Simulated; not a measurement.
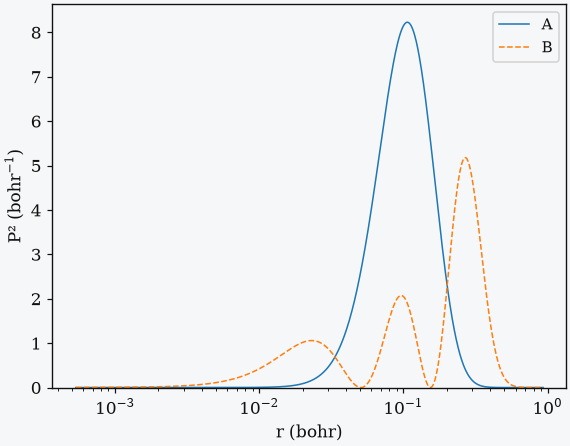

System: Pu⁶³⁺ (Z = 94, 31 electrons), configuration [Ar] 3d10 4s2 4p1 (4p1/2: 1). Theory: Dirac Kohn-Sham, LB94 model potential, spin-unpolarised, spherical densities, finite nucleus (computed with the in-house radial solver).

The plot shows the radial probability densities P² (large components) of 3d3/2 and 4p1/2.

Question: Which curve belongs to which orbital?

Answer: A is 3d3/2; B is 4p1/2. 3d3/2: outer maximum at 0.106 bohr, ⟨r⟩ = 0.128 bohr, 0 nodes, eigenvalue −7684 eV; 4p1/2: outer maximum at 0.269 bohr, ⟨r⟩ = 0.270 bohr, 2 nodes, eigenvalue −4610 eV.

Run time: the run behind this needed 0.09 s on one thread (processor not recorded).
